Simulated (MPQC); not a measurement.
**BNH3F (SMILES NBF): levels of theory compared**

Aim: a comparison of 6 runs (HF/STO-3G, HF/3-21G, HF/def2-SVP, HF/pcseg-1, PBE0/def2-SVP, MP2/6-31G**) of BNH3F. 

The results are computed with MPQC 2.3.1.

## (1) The molecule

BNH3F has 6 atoms, charge 0, and is taken as a singlet. SMILES: `NBF`. The coordinates come from a PBE0-D4/def2-TZVP relaxation. This is one conformer, not always the lowest.

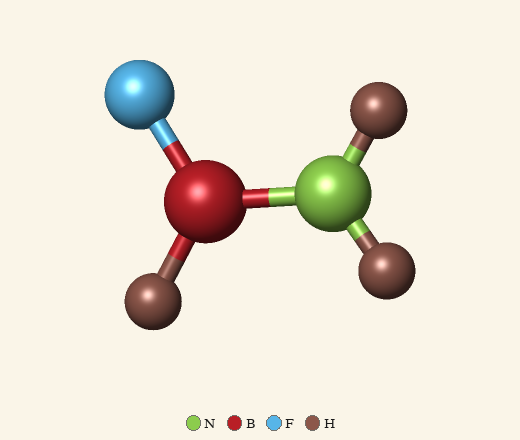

Viewed from a chosen angle; nitrogen green, boron red, fluorine blue, hydrogen brown.

## (2) Energy and forces at HF/STO-3G (run 1)

Contents of input.in:

```
molecule<Molecule>: (
    symmetry = c1
    unit = angstrom
    { atoms geometry } = {
        N  [ -0.426400     0.101100    -0.582100 ]
        B  [ 0.415700    -0.151700     0.493800 ]
        F  [ 0.446700     0.710400     1.515900 ]
        H  [ -0.487800    -0.513300    -1.373400 ]
        H  [ -1.022000     0.910700    -0.632200 ]
        H  [ 1.115700    -1.121200     0.531800 ]
    }
)
basis<GaussianBasisSet>: (
    name = "STO-3G"
    molecule = $:molecule
    basisdir = "."
    puream = yes
)
mpqc: (
    checkpoint = no
    savestate = no
    restart = no
    do_energy = yes
    do_gradient = yes
    optimize = no
    mole<CLHF>: (
        molecule = $:molecule
        basis = $:basis
        total_charge = 0
        memory = 1000000000
        print_evals = yes
        print_npa = yes
        maxiter = 120
        value_accuracy = 1e-08
        guess_wavefunction<CLHF>: (
            molecule = $:molecule
            total_charge = 0
            memory = 1000000000
            value_accuracy = 1e-3
            basis<GaussianBasisSet>: (
                name = "3-21G"
                molecule = $:molecule
            )
        )
    )
)
```

The basis set STO-3G is read from a file made from the Basis Set Exchange's data (not shown).

On the command line:

```bash
$ mpqc input.in > input.out
```

What it wrote:

```text
MPQC: Massively Parallel Quantum Chemistry
[...]
      CLSCF::init: total charge = 0
[...]
      nbasis = 33
[...]
      iter     1 energy = -177.4481343227 delta = 1.86288e-01
[...]
  LUMO is    13   A =   0.359474
  total scf energy = -177.9850602515
[...]
Value of the MolecularEnergy: -177.9850602515
  Gradient of the MolecularEnergy:
      1   -0.0124700927
      2    0.0058609633
      3   -0.0135506553
      4   -0.0121551777
      5   -0.0039153258
      6   -0.0240360983
      7    0.0004466037
      8    0.0159367487
      9    0.0186976470
     10    0.0030655025
     11    0.0062840263
     12    0.0120504842
[...]
      symmetry = c1
[...]
```

Run time: 0.2 s. Hardware: 1 thread of Arm Neoverse V2, shared host.

## (3) Energy and forces at HF/3-21G (run 2)

Contents of run.in:

```
% BFH3N
molecule<Molecule>: (
   symmetry = c1
   unit = angstrom
   { atoms geometry } = {
      N  [ -0.426400 0.101100 -0.582100 ]
      B  [ 0.415700 -0.151700 0.493800 ]
      F  [ 0.446700 0.710400 1.515900 ]
      H  [ -0.487800 -0.513300 -1.373400 ]
      H  [ -1.022000 0.910700 -0.632200 ]
      H  [ 1.115700 -1.121200 0.531800 ]
   }
)
basis<GaussianBasisSet>: (
   name = "3-21G"
   molecule = $:molecule
   basisdir = "."
   puream = yes
)
mpqc: (
   checkpoint = no
   savestate = no
   restart = no
   do_energy = yes
   do_gradient = yes
   optimize = no
   mole<CLHF>: (
      molecule = $:molecule
      basis = $:basis
      total_charge = 0
      memory = 1000000000
      print_evals = yes
      print_npa = yes
      maxiter = 120
      value_accuracy = 1e-08
      guess_wavefunction<CLHF>: (
         molecule = $:molecule
         total_charge = 0
         memory = 1000000000
         value_accuracy = 1e-3
         basis<GaussianBasisSet>: (
            name = "MINI (Huzinaga)"
            molecule = $:molecule
         )
      )
   )
)
```

The basis set 3-21G is read from a file made from the Basis Set Exchange's data (not shown).

On the command line:

```bash
$ mpqc run.in > run.out
```

What it wrote:

```text
MPQC: Massively Parallel Quantum Chemistry
[...]
      CLSCF::init: total charge = 0
[...]
      nbasis = 18
[...]
      iter     1 energy = -178.7347420813 delta = 4.44164e-01
[...]
  LUMO is    13   A =   0.206243
  total scf energy = -179.4524228444
[...]
Value of the MolecularEnergy: -179.4524228444
  Gradient of the MolecularEnergy:
      1    0.0089546296
      2   -0.0008131995
      3    0.0135358498
      4   -0.0076568307
      5    0.0189392415
      6    0.0090002354
      7   -0.0018248692
      8   -0.0140903229
      9   -0.0188295355
     10    0.0000155769
     11   -0.0030497949
     12   -0.0033910803
[...]
      symmetry = c1
[...]
```

It took 0.58 s on 1 thread of Arm Neoverse V2, shared host.

## (4) Energy and gradient at HF/def2-SVP (run 3)

Contents of run.in:

```
molecule<Molecule>: (
   symmetry = c1
   unit = angstrom
   { atoms geometry } = {
      N  [ -0.426400       0.101100      -0.582100 ]
      B  [ 0.415700      -0.151700       0.493800 ]
      F  [ 0.446700       0.710400       1.515900 ]
      H  [ -0.487800      -0.513300      -1.373400 ]
      H  [ -1.022000       0.910700      -0.632200 ]
      H  [ 1.115700      -1.121200       0.531800 ]
   }
)
basis<GaussianBasisSet>: (
   name = "def2-SVP"
   molecule = $:molecule
   basisdir = "."
   puream = yes
)
mpqc: (
   checkpoint = no
   savestate = no
   restart = no
   do_energy = yes
   do_gradient = yes
   optimize = no
   mole<CLHF>: (
      molecule = $:molecule
      basis = $:basis
      total_charge = 0
      memory = 1000000000
      print_evals = yes
      print_npa = yes
      maxiter = 120
      value_accuracy = 1e-08
      guess_wavefunction<CLHF>: (
         molecule = $:molecule
         total_charge = 0
         memory = 1000000000
         value_accuracy = 1e-3
         basis<GaussianBasisSet>: (
            name = "3-21G"
            molecule = $:molecule
         )
      )
   )
)
```

The basis set def2-SVP is read from a file made from the Basis Set Exchange's data (not shown).

On the command line:

```bash
$ mpqc -o run.out run.in
```

What it wrote:

```text
MPQC: Massively Parallel Quantum Chemistry
[...]
      CLSCF::init: total charge = 0
[...]
      nbasis = 33
[...]
      iter     1 energy = -177.4481343227 delta = 1.86288e-01
[...]
  LUMO is    13   A =   0.180709
  total scf energy = -180.2855796882
[...]
Value of the MolecularEnergy: -180.2855796882
  Gradient of the MolecularEnergy:
      1    0.0038808909
      2   -0.0010720895
      3    0.0050522394
      4    0.0006244231
      5   -0.0050766075
      6   -0.0046997608
      7    0.0000511633
      8    0.0046326909
      9    0.0053130835
     10   -0.0001165506
     11   -0.0040142050
     12   -0.0046936653
[...]
      symmetry = c1
[...]
```

Wall time 2.9 s (1 thread of Arm Neoverse V2, shared host); peak memory 0.17 GiB.

Runs 4 to 5 aren't shown in full; the table further down has their settings and results.

## (5) Energy and forces at MP2/6-31G(d,p) (spherical functions) (run 6)

Contents of input.in:

```
molecule<Molecule>: (
    symmetry = c1
    unit = angstrom
    { atoms geometry } = {
        N  [ -0.426400       0.101100      -0.582100 ]
        B  [ 0.415700      -0.151700       0.493800 ]
        F  [ 0.446700       0.710400       1.515900 ]
        H  [ -0.487800      -0.513300      -1.373400 ]
        H  [ -1.022000       0.910700      -0.632200 ]
        H  [ 1.115700      -1.121200       0.531800 ]
    }
)
basis<GaussianBasisSet>: (
    name = "6-31G**"
    molecule = $:molecule
    basisdir = "."
    puream = yes
)
mpqc: (
    checkpoint = no
    savestate = no
    restart = no
    do_energy = yes
    do_gradient = yes
    optimize = no
    mole<MBPT2>: (
        molecule = $:molecule
        basis = $:basis
        memory = 1000000000
        method = mp
        nfzc = 3
        reference<CLHF>: (
            molecule = $:molecule
            basis = $:basis
            total_charge = 0
            memory = 1000000000
            print_evals = yes
            maxiter = 120
            value_accuracy = 1e-08
            guess_wavefunction<ExtendedHuckelWfn>: (
                molecule = $:molecule
                total_charge = 0
                multiplicity = 1
                basis<GaussianBasisSet>: (
                    name = "STO-3G"
                    molecule = $:molecule
                )
            )
        )
    )
)
```

The basis set 6-31G** is read from a file made from the Basis Set Exchange's data (not shown).

On the command line:

```bash
$ mpqc -o input.out input.in
```

What it wrote:

```text
MPQC: Massively Parallel Quantum Chemistry
[...]
  CLSCF::init: total charge = 0
[...]
  nbasis = 57
[...]
  iter     1 energy = -179.0566942088 delta = 1.15834e-01
[...]
  LUMO is    13   A =   0.205560
  total scf energy = -180.4267832858
[...]
  MP2 correlation energy [au]:         -0.423623204760
  MP2 energy [au]:                   -180.850406490567
[...]
Value of the MolecularEnergy: -180.8504064906
  Gradient of the MolecularEnergy:
      1    0.0046737415
      2   -0.0001863359
      3    0.0073362389
      4   -0.0059886725
      5    0.0112461072
      6    0.0030134696
      7   -0.0009207810
      8   -0.0080693819
      9   -0.0105778544
     10   -0.0000280609
     11    0.0002137788
     12    0.0002119545
[...]
        symmetry = c1
[...]
```

Run time: 8.7 s. Hardware: 1 thread of Arm Neoverse V2, shared host; peak memory 0.29 GiB.

## (6) Overview of the runs

```csv
run,level,starting guess,integration grid,frozen core orbitals,energy (Eh),HOMO energy (eV),LUMO energy (eV),HOMO–LUMO gap (eV),wall time
1,HF/STO-3G,3-21G,–,–,-177.985060,-9.72,9.78,19.51,0.2 s
2,HF/3-21G,MINI (Huzinaga),–,–,-179.452423,-11.91,5.61,17.52,0.58 s
3,HF/def2-SVP,3-21G,–,–,-180.285580,-12.06,4.92,16.98,2.9 s
4,HF/pcseg-1,3-21G,–,–,-180.376299,-12.13,4.48,16.61,3.3 s
5,PBE0/def2-SVP,STO-3G,xfine,–,-181.015827,-8.38,1.35,9.73,21 s
6,MP2/6-31G** (spherical functions),huckel STO-3G,–,3,-180.850406,-11.89,5.59,17.48,8.7 s
```

## (7) Outcome

| quantity | value |
| --- | --- |
| run 6: total energy | -180.85041 Eh |
| run 6: HOMO energy (Hartree–Fock orbitals) | -11.89 eV |
| run 6: LUMO energy (Hartree–Fock orbitals) | 5.59 eV |
| run 6: HOMO–LUMO gap (Hartree–Fock orbitals) | 17.48 eV |
| run 6: correlation energy (3 core orbitals frozen) | -423.6 mEh |
| run 6: largest force on an atom | 0.686 eV/Å |

In words: Among the like runs compared (one geometry, species and surroundings), the HOMO–LUMO gap runs from 9.73 eV (PBE0/def2-SVP) to 19.51 eV (HF/STO-3G). The two ends differ in method and basis. In run 1 the basis is minimal, so dipoles, gaps and forces are rough. All runs together took 37 s, the longest 21 s.
